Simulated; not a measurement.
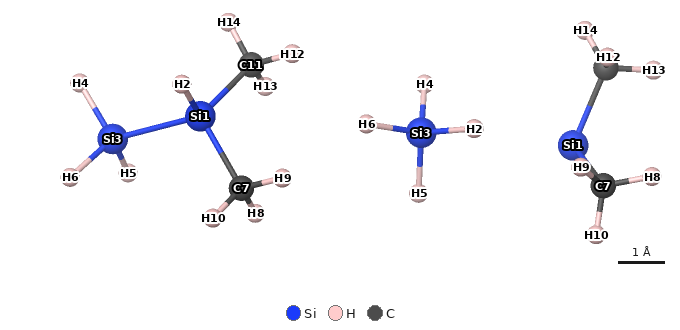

Two geometries of C$_{2}$H$_{10}$Si$_{2}$, drawn at one scale. One is the start of a relaxation, the other its converged end. The picture is a ball-and-stick view, seen at a tilt.

These are results of RKS r2SCAN-D4/6-31G*, not measurements. Settings: no spin polarisation; force threshold 0.03 eV/Å; at most 50 steps.

Question: Which geometry has the lower energy?

Answer: The left one is the relaxed one. The run was meant to prepare an end point of a later path (reaction) calculation, from a guessed geometry; whether the relaxed structure still is that end point isn't judged here. The energy falls by 57.1 kcal/mol in 31 accepted moves (33 points after the start). The largest force component goes from 0.45 to 0.021 eV/Å. The line search rejected the trial steps at points 17, 24 of the run, counted from 0. The forces were under the threshold at step 19 (counted from 0), but the run went on from there. The largest move after the best rigid fit is that of H2, 1.84 Å. By element the largest moves are H 1.84 Å, Si 1.67 Å, C 0.56 Å. Some distances before and after: H2–Si3 1.474 → 3.148 Å, Si1–H2 2.659 → 1.497 Å, Si1–Si3 3.419 → 2.343 Å, Si1–C11 1.910 → 1.890 Å. New bonds form, among them: Si1–H2 (2.66 → 1.50 Å), Si1–Si3 (3.42 → 2.34 Å). Bonds break, among them: H2–Si3 (1.47 → 3.15 Å). Among the angles between lasting bonds that change: C7–Si1–C11 96.1° → 110.6°, Si1–C11–H13 104.4° → 111.0°, Si1–C11–H12 115.0° → 110.7°. Among other motions, groups turn about Si1–C11 by about 20°.

Limits of the set-up: the start holds two separate molecules, 2.7 Å apart at their closest, whose relative position is a soft coordinate.

Time and hardware: the r2SCAN-D4/6-31G* relaxation behind this (14 atoms in its input) took 85 s on 2 threads of AMD EPYC 7B13 (Zen 3), with a peak memory of 0.18 GiB. The command was `dft run input.yaml --threads 2 --pin off --max-ram 3072MiB --backend cpu --events-out ev --progress --plain --runs-dir out`. The host was shared, so the time is rough. The program was a development build.
